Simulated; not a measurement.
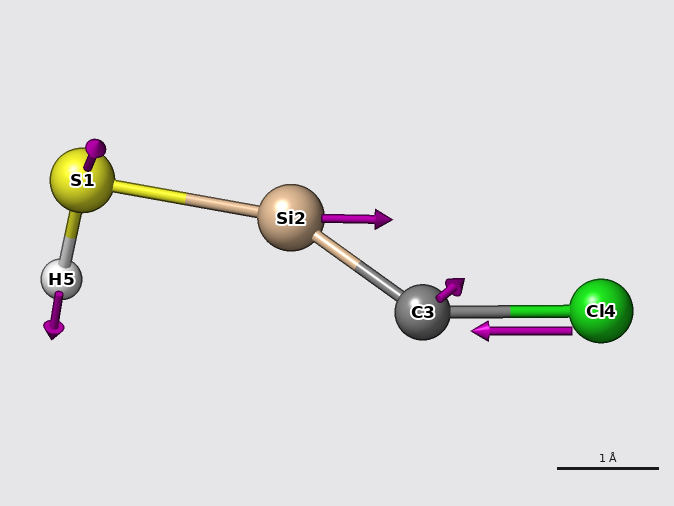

Arrows show the forces on the atoms, 0.5 Å of arrow for 1 eV/Å; forces under a tenth of the largest aren't drawn. Level of theory: RHF-CCSD(T) (frozen core)/def2-TZVPP.

> On which atom is the force largest, and how large is it?

On Cl4: 2.05 eV/Å.

List the force components in the frame of the picture (x right, y up, z towards the viewer), in eV/Å.

```json
{"atom": "S1", "Fx": "0.23", "Fy": "0.54", "Fz": "1.14"}
{"atom": "Si2", "Fx": "1.44", "Fy": "−0.03", "Fz": "−0.08"}
{"atom": "C3", "Fx": "0.52", "Fy": "0.42", "Fz": "−0.47"}
{"atom": "Cl4", "Fx": "−2.04", "Fy": "0.00", "Fz": "0.21"}
{"atom": "H5", "Fx": "−0.15", "Fy": "−0.94", "Fz": "−0.79"}
```

Timing: the CCSD(T)/def2-TZVPP run behind this (5 atoms in its input) took 90 s of wall time on 4 threads (processor not recorded). The program was a development build.
